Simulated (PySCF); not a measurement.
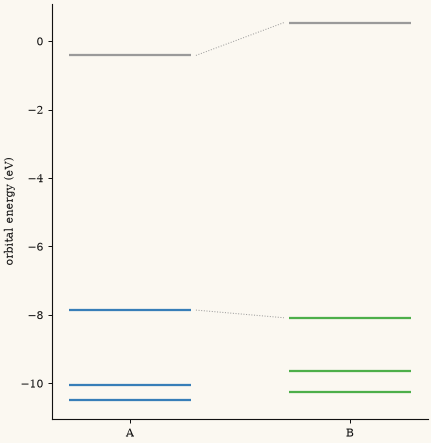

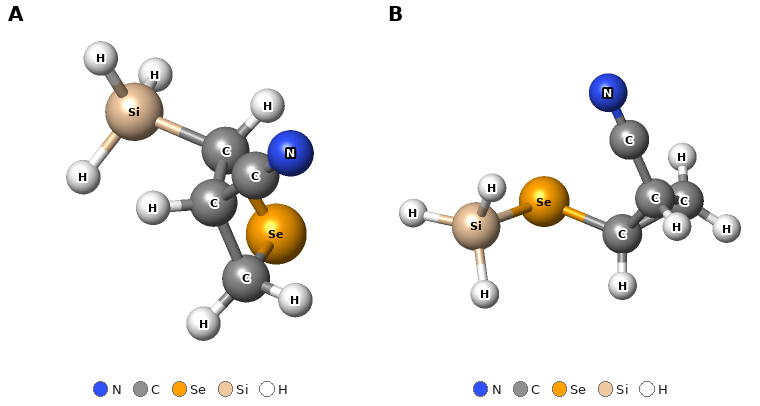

Related molecules: A is C₄H₇NSeSi, SMILES N#C[C@@H]1C[Se][C@H]1[SiH3]; B is C₄H₇NSeSi, SMILES N#C[C@@H]1C[C@@H]1[Se][SiH3]. Frontier orbital energies, CAM-B3LYP/def2-SVPD with PySCF 2.14.0, at a GFN2-xTB geometry (no frequency check); drawn are at most three filled levels and, in grey, the LUMO with any level within 0.03 eV of it; dotted lines join the HOMOs and the LUMOs.

**What does the change do to the frontier levels?**

From A to B the HOMO falls by 0.22 eV and the LUMO rises by 0.96 eV, so the separation goes from 7.44 to 8.62 eV.

Limits of at least one run: empty levels above zero depend strongly on the basis; one conformer of a flexible molecule; spin-orbit coupling is left out, and with Se it can shift these levels and split any degenerate set; the tight-binding geometry is rougher than a DFT one and adds to the error.

Of two timed runs behind this (TDDFT CAM-B3LYP/def2-SVPD; inputs of 14 atoms), the shorter took 1.7 min of wall time and the longer 1.8 min, on one thread of Arm Neoverse N1. The hosts were shared, so the times are rough.
